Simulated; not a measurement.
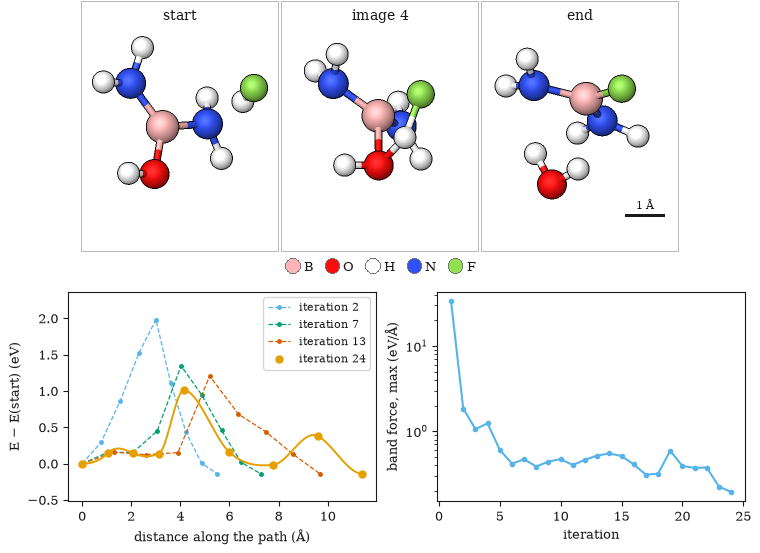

A nudged-elastic-band calculation for BN$_{2}$H$_{6}$OF. Images are numbered from 0 (start) to 8 (end). The plot follows the band through its iterations. The picture is a ball-and-stick view, seen at a tilt.

Level of theory: RKS PBE/def2-SVP. Set-up: 7 movable images; climbing image; force threshold 0.2 eV/Å; iteration limit 60; starting path through a guess of the saddle point.

### Judge this run.

The run met only a loose threshold, so the barrier can't be trusted yet. The band converged in 24 iterations. The largest component of the band force went from 33 to 0.19 eV/Å. The climbing image converged on the top of the path. Its curvatures weren't checked. The force threshold is so loose that the height of the top is at best an upper bound. The first iteration put the highest image at 5.74 eV. The highest point, image 4, lies 1.02 eV above the start and 1.15 eV above the end; the end is at −0.14 eV relative to the start. The profile has 2 maxima (images 4, 7) with a dip at image 6 (−0.01 eV), so the process runs in steps.

Cost: 2.3 min on 2 threads of Intel(R) Xeon(R) 6975P-C (Granite Rapids), with other jobs on the host, peak memory 0.15 GiB.
